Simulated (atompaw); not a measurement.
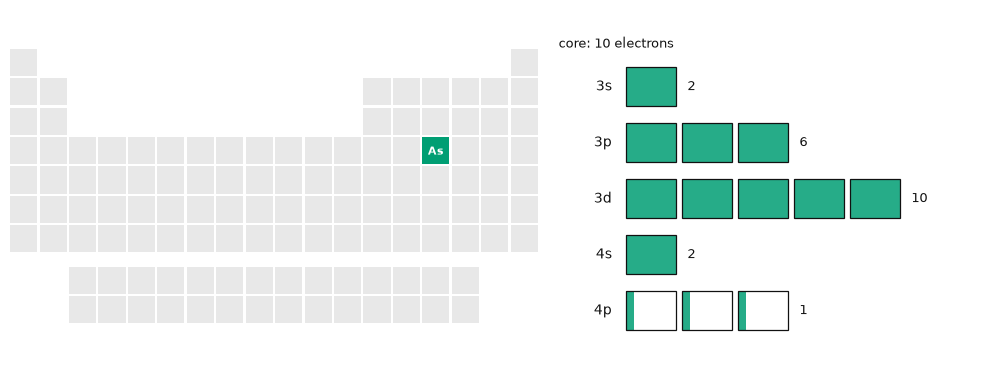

Figure 1. Left, the place of arsenic in the periodic table; right, the valence shells of the reference configuration: a box for each of the 2l + 1 orbitals, shaded by the share of the shell that is filled, with the electron count at the right.

**Pseudopotential generation for As**

System: arsenic (As, Z = 33), core [Ne], reference valence 3s2 3p6 3d10 4s2 4p1 (an ion of charge +2), valence charge 23.
Method: PAW (atompaw) potential, LDA (PW92), scalar-relativistic, made with atompaw 4.2.0.5.

**The input**
```
As 33
LDA-PW scalarrelativistic loggrid 1500 logderivrange -18 5 576
4 4 3 0 0 0
4 1 1
0 0 0
c
c
v
v
c
v
v
v
2
1.00 0.85 0.95 0.58
n
n
y
-0.05
n
custom rrkj vanderbiltortho sinc
3 0 troulliermartins
0.80
1.00
0.70
1.00
0.70
1.00
```

The lines that ask for output files, and the closing END, are left off the end of the input.

Hardware: 1 CPU thread, shared host.

Command:
```bash
atompaw < As.input > As.log
```

**Log**
```
 Completed calculations for As (AE)

 Exchange-correlation type: LDA, Perdew-Wang correlation

 Radial integration grid is logarithmic
 r0 =   2.5579037E-04 h =   8.4410822E-03   n =      1500 rmax =   8.0000000E+01

 Scalar relativistic calculation

 AEatom converged in  28 iterations
   nz     =  33.00
   delta  =       1.298486008861E-17

 All Electron Orbital energies:
  n  l      occupancy      energy
  1  0      2.0000000E+00 -8.6144592E+02
  2  0      2.0000000E+00 -1.1067905E+02
  3  0      2.0000000E+00 -1.5503536E+01
  4  0      2.0000000E+00 -2.4823943E+00
  2  1      6.0000000E+00 -9.7351607E+01
  3  1      6.0000000E+00 -1.1380907E+01
  4  1      1.0000000E+00 -1.6869895E+00
  3  2      1.0000000E+01 -4.5756633E+00

 Total energy
   Total                    :    -4513.48744572702890

 ---
 Completed calculations for As (SC)

 Exchange-correlation type: LDA, Perdew-Wang correlation

 Radial integration grid is logarithmic
 r0 =   2.5579037E-04 h =   8.4410822E-03   n =      1500 rmax =   8.0000000E+01

 Scalar relativistic calculation

 SCatom converged in   2 iterations
   nz     =  33.00
   delta  =       5.345654053177E-17

 Valence Electron Orbital energies:
  n  l      occupancy      energy
   3  0      2.0000000E+00 -1.5503536E+01
   4  0      2.0000000E+00 -2.4823943E+00
   3  1      6.0000000E+00 -1.1380907E+01
   4  1      1.0000000E+00 -1.6869895E+00
   3  2      1.0000000E+01 -4.5756633E+00

 Total energy
   Total                    :    -4513.48744573315980
   Valence                  :     -763.03076894853552

 PAW parameters:
       lmax =            2
         rc =    1.0008530161122575
        irc =          981
   rc_shape =   0.85250827065368007
    rc_vloc =   0.95141291745681489
    rc_core =   0.58300488448591858
   Vloc: Norm-conserving Troullier-Martins with l= 3;e=   0.0000E+00
   Projector type: RRKJ pseudization + Vanderbilt ortho.
   Sinc^2 compensation charge shape zeroed at   8.5251E-01

 Number of basis functions     6
 No.   n  nodes  l      Energy         Cp coeff         Occ
  1    3    2    0   -0.1550354E+02 -0.1292098E+01  0.2000000E+01
  2    4    3    0   -0.2482394E+01 -0.4095709E+01  0.2000000E+01
  3    3    1    1   -0.1138091E+02 -0.5951553E+00  0.6000000E+01
  4    4    2    1   -0.1686989E+01 -0.2206800E+01  0.1000000E+01
  5    3    0    2   -0.4575663E+01 -0.2411384E+01  0.1000000E+02
  6  999    1    2   -0.5000000E-01 -0.3231897E+00  0.0000000E+00

 Eigenvalues of overlap operator (in the basis of projectors):
    1        1.41713625E-01
    2        1.70225976E-01
    3        4.98242060E-01
    4        3.57962075E+01
    5        4.37407624E+01
    6        6.30596893E+02

 Orbital leakage outside PAW augmentation regions
   orb  is_core?  %out_of_sphere
   1 0    T           0.00
   2 0    T           0.00
   3 0    F           5.32
   4 0    F          92.88
   2 1    T           0.00
   3 1    F           7.62
   4 1    F          95.48
   3 2    F          15.41

 Summary of PAW energies
   Total valence energy     :   -763.03103728143810
   Smooth energy            :    408.58059964839532
   One center               :  -1171.61163692983337
   Smooth kinetic           :    351.08176989706180
   Vloc energy              :    -60.97309275465825
   Smooth exch-corr         :    -54.24240786616176
   One-center xc            :   -105.61378633303977
```

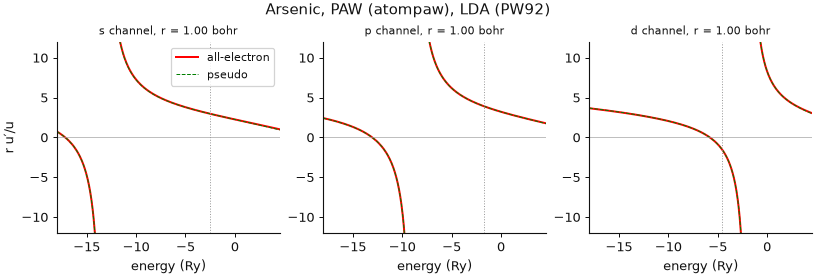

Figure 2. Logarithmic derivatives r u′/u at the test radius against energy, all-electron atom (solid) and pseudo-atom (dashed). Here u = r R(r). The dotted line marks the reference energy of the channel.

- Zeros of the logarithmic derivative: s: all-electron -17.2 Ry, pseudo -17.2 Ry; p: all-electron -13.0 Ry, pseudo -13.0 Ry; d: all-electron -5.8 Ry, pseudo -5.8 Ry.
- Poles, where the radial function vanishes at the test radius: s: all-electron at -13.2 Ry, pseudo at -13.2 Ry; p: all-electron at -8.8 Ry, pseudo at -8.8 Ry; d: all-electron at -1.9 Ry, pseudo at -1.9 Ry.

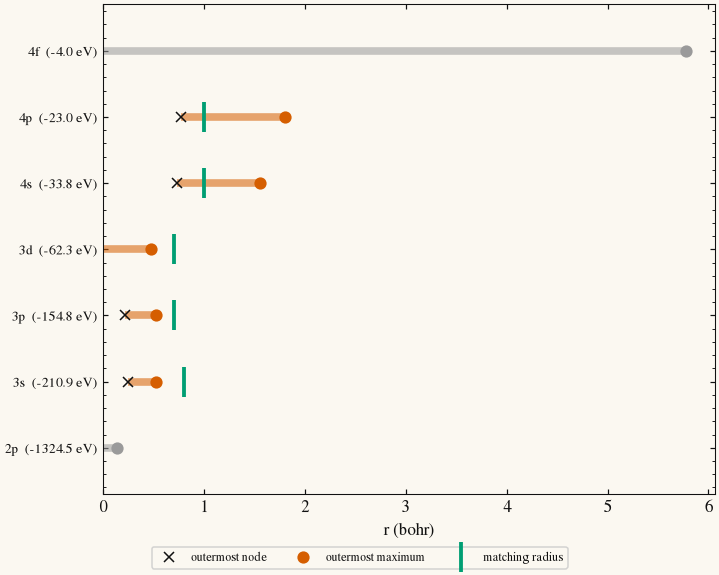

Figure 3. Outer shells of the all-electron reference atom: each bar runs from the outermost node (or the nucleus) to the outermost maximum of u(r); the tick is the radius chosen for the pseudo-wave. Shells without a tick have no pseudo-wave of their own. Levels, nodes and maxima are from ld1.x, scalar-relativistic.

- Radii against the shells: 3s: 0.80 bohr, outside the maximum; 3p: 0.70 bohr, outside the maximum; 3d: 0.70 bohr, outside the maximum; 4s: 1.00 bohr, between node and maximum; 4p: 1.00 bohr, between node and maximum.

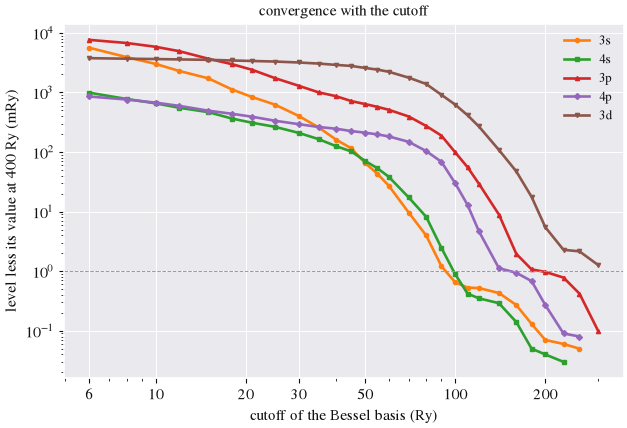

Figure 4. The pseudo-atom Hamiltonian at the reference potential is diagonalised in spherical Bessel functions (20 bohr box) up to the cutoff. Curves: distance of each valence level from its value at 400 Ry.

- Cutoffs from which each level stays within 1 mRy: 3s: 100 Ry; 4s: 100 Ry; 3p: 200 Ry; 4p: 160 Ry; 3d: over 300 Ry.
- Hardest occupied shell: 3d: its level needs over 300 Ry to come within 1 mRy, against 200 Ry for 3p.
- Cutoffs for 10 and 1 mRy in the occupation-weighted sum of levels: over 300 Ry and over 300 Ry, on the ladder of cutoffs that was run.

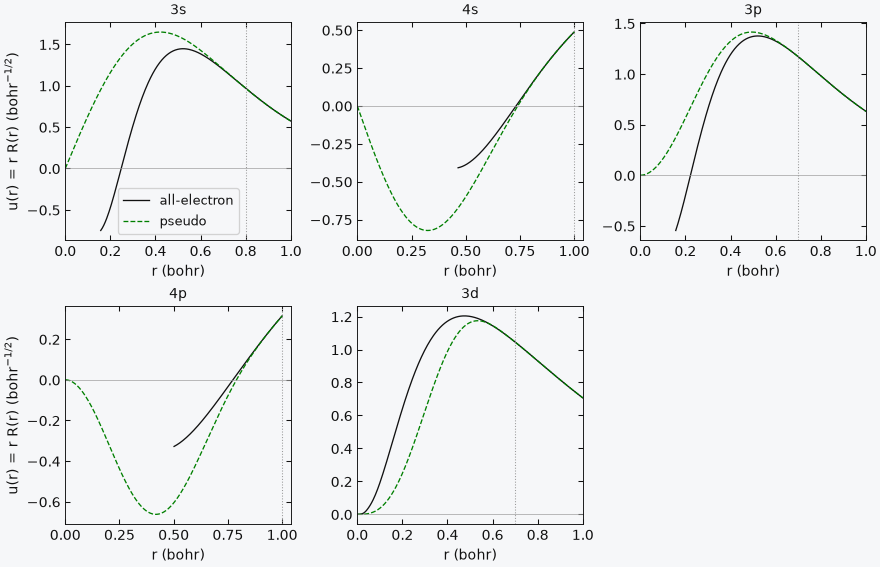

Figure 5. Pseudo-waves (dashed) against the all-electron radial functions (solid). Dotted lines mark the matching radii. The innermost oscillations of some all-electron curves aren't drawn. Pseudo-waves: 3s has no node; 4s has a node at about 0.7 bohr; 3p has no node; 4p has a node at about 0.8 bohr; 3d has no node. A node in 4s and 4p is allowed, since a lower shell of the same l is also in the valence.

**Results in brief**

- outcome: generated
- cutoffs needed: over 300 Ry and over 300 Ry (the cutoffs, on a coarse ladder, from which the occupation-weighted sum of valence levels, in a spherical-Bessel basis at the reference potential, stays within 10 and 1 mRy of its value at 400 Ry); ghost states and empty shells don't enter this sum
- ghost test: no ghost state below the valence levels in the s, p, d, f channels (spherical-Bessel basis up to 400 Ry, 20 bohr box)
- lowest eigenvalue of the overlap operator S in a Bessel basis (separate test): 0.12 (p channel)
- overlap eigenvalues printed by atompaw (projector basis): 0.142, 0.17, 0.498, 35.8, 43.7, 631
- share of each valence orbital outside the PAW sphere: 3s 5 %, 4s 93 %, 3p 8 %, 4p 95 %, 3d 15 %
- range over which the phases arctan(r u′/u) at the test radius agree within 0.05 rad (a looser test near the poles than one of phase shifts): s: up to about 5.0 Ry; p: over the whole range computed; d: over the whole range computed
- valence energy, all-electron and PAW: −763.0308 and −763.0310 Ry
- wall time: 2.3 s
